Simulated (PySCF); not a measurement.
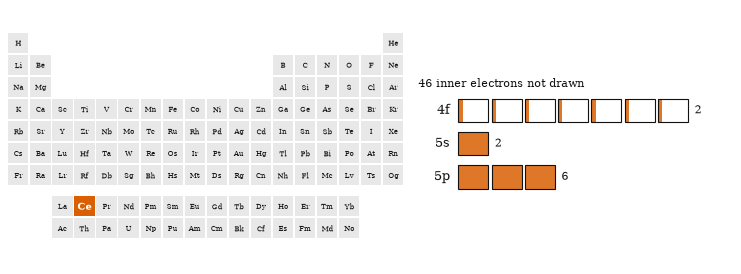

Fig. 1: Left, the place of cerium in the periodic table; right, the outer shells of the nominal configuration: a box for each of the 2l + 1 orbitals, shaded by the share of the shell that is filled, with the electron count at the right.

Atomic calculation, with input and output: Ce²⁺

- system: Ce²⁺, configuration 1s2 2s2 2p6 3s2 3p6 3d10 4s2 4p6 4d10 4f2 5s2 5p6, multiplicity 3.
- method: unrestricted r2SCAN, jorge-DZP-DKH, non-relativistic, point nucleus (PySCF)

### Input file
```python
from pyscf import gto, scf, dft, mp, cc
import basis_set_exchange as bse
mol = gto.M(atom="Ce 0 0 0", charge=2, spin=2, symmetry="D2h",
            basis=gto.basis.parse(bse.get_basis("jorge-DZP-DKH", elements=["Ce"], fmt="nwchem", header=False)))
mf = dft.UKS(mol, xc="R2SCAN")
mf.irrep_nelec = {'Ag': (9, 9), 'B1g': (2, 2), 'B2g': (2, 2), 'B3g': (2, 2), 'B1u': (4, 4), 'B2u': (6, 4), 'B3u': (4, 4)}
mf.kernel()
```

The script is an equivalent of what the driver set up; the driver started from orbitals of its own, so the log can be shorter than this script's would be, and it computed the properties (radii, ⟨L²⟩, response) afterwards. It held the occupations shell by shell, which the script's counts by irreducible representation don't always enforce.

Launched within a batch (the task file carries these settings):
```bash
OMP_NUM_THREADS=1 python <driver script> TASK.json OUT
```

### Output (extracts)
```
damping factor = 0
level_shift factor = 0
DIIS = <class 'pyscf.scf.diis.CDIIS'>
diis_start_cycle = 1
diis_space = 10
diis_damp = 0
SCF conv_tol = 1e-09
SCF conv_tol_grad = None
number electrons alpha = 29  beta = 27
XC functionals = R2SCAN
    J. W. Furness, A. D. Kaplan, J. Ning, J. P. Perdew, and J. Sun.,  J. Phys. Chem. Lett. 11, 8208-8215 (2020)
    J. W. Furness, A. D. Kaplan, J. Ning, J. P. Perdew, and J. Sun.,  J. Phys. Chem. Lett. 11, 9248-9248 (2020)
    J. W. Furness, A. D. Kaplan, J. Ning, J. P. Perdew, and J. Sun.,  J. Phys. Chem. Lett. 11, 8208-8215 (2020)
    J. W. Furness, A. D. Kaplan, J. Ning, J. P. Perdew, and J. Sun.,  J. Phys. Chem. Lett. 11, 9248-9248 (2020)
cycle= 1 E= -8467.24898578446  delta_E= -0.00702  |g|= 0.0188  |ddm|= 0.18
cycle= 2 E= -8467.24912289328  delta_E= -0.000137  |g|= 0.00697  |ddm|= 0.0476
cycle= 3 E= -8467.2491389286  delta_E= -1.6e-05  |g|= 0.00204  |ddm|= 0.0169
cycle= 4 E= -8467.24913988093  delta_E= -9.52e-07  |g|= 0.000148  |ddm|= 0.00368
cycle= 5 E= -8467.24913989691  delta_E= -1.6e-08  |g|= 3.08e-05  |ddm|= 0.000286
cycle= 6 E= -8467.24913989733  delta_E= -4.15e-10  |g|= 1.77e-06  |ddm|= 7.06e-05
converged SCF energy = -8467.24913989733  <S^2> = 2.0014734  2S+1 = 3.0009821
```

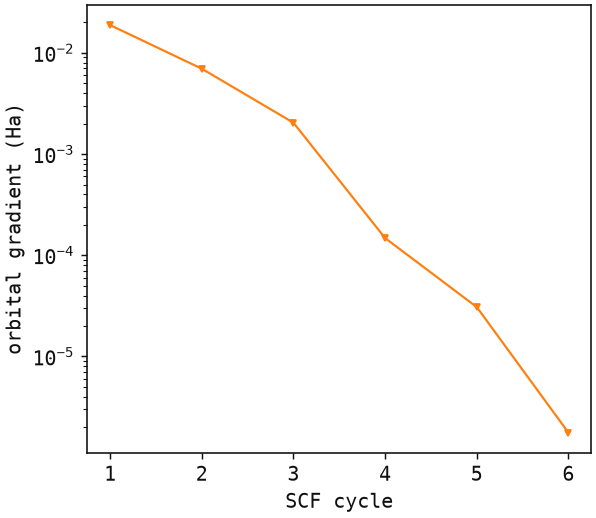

Fig. 2: Convergence: orbital gradient against the SCF cycle. The residual falls at every step. It goes from 0.019 to 1.8×10⁻⁶ in 6 steps.

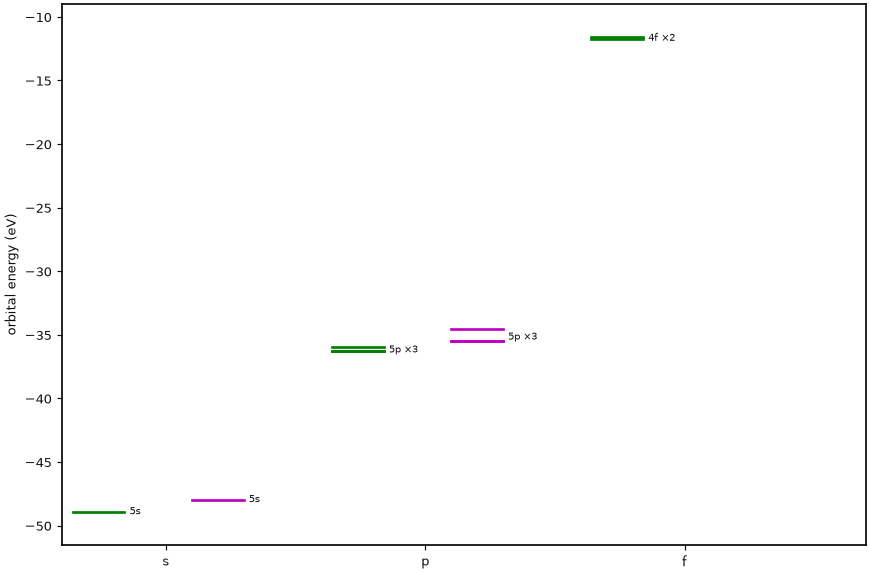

Fig. 3: Orbital energies of the mean field, from the top down to −48.9 eV, by angular momentum, α spin at the left of each column and β at the right; ×n counts the orbitals under one label. Empty levels that the record names by l alone aren't drawn. The highest filled orbital is 4f α at −11.6 eV, the lowest empty one d α at −15.2 eV.

### Outcome

- outcome: converged
- total energy: −8467.2491 hartree
- kinetic energy: 8621.8520 hartree
- ⟨S²⟩: 2.001
- ⟨L²⟩: 24.01
- SCF iterations: 6
- hardware: 1 thread of Arm Neoverse V2, 108 GiB of memory available, shared host
- wall time: 4.9 s

### What is odd here

One thing in this input was made odd on purpose: basis contracted for another Hamiltonian. The program ran to the end. Its numbers are those of this setting; this run alone doesn't show how far the oddity moves them. The driver held the occupations shell by shell, and empty d levels lie below the filled 4f. Relativity is left out, which matters for an atom this heavy. ⟨L²⟩ departs from that of the intended term, so the determinant mixes terms.
